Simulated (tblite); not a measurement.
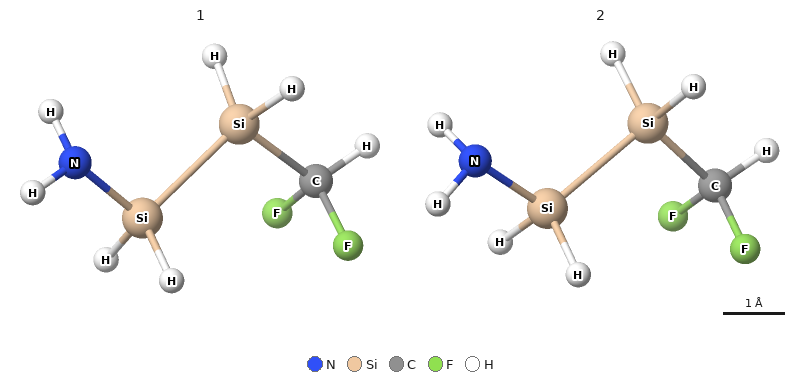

Two geometries of CH7F2NSi2, drawn at one scale. One is the start of a relaxation, the other its converged end. A ball-and-stick model, seen at a tilt.

Computed with GFN2-xTB geometry optimisation, gas phase in tblite. 

Which geometry has the lower energy?

Answer. Structure 1 is the relaxed one. Over 56 geometry steps the energy falls by 37.3 kJ/mol. The largest moves after the best rigid fit, 0.32 Å, are those of H atoms. By element the largest moves are H 0.32 Å, Si 0.18 Å, F 0.10 Å, C 0.08 Å, N 0.06 Å. Some distances before and after: C–Si 1.843 → 1.937 Å, H–Si 1.496 → 1.468 Å, Si–Si 2.296 → 2.312 Å, C–F 1.352 → 1.367 Å. Bond angles that change, for instance: N–Si–H 103.4° → 114.8°, Si–N–H 108.3° → 118.6°, N–Si–Si 113.6° → 103.9°.

Run time: the GFN2-xTB geometry optimisation behind this (13 atoms in its input) took 0.55 s (wall time) on one thread of Arm Neoverse N1, with a peak memory of 0.18 GiB. The host was shared, so the time is rough.
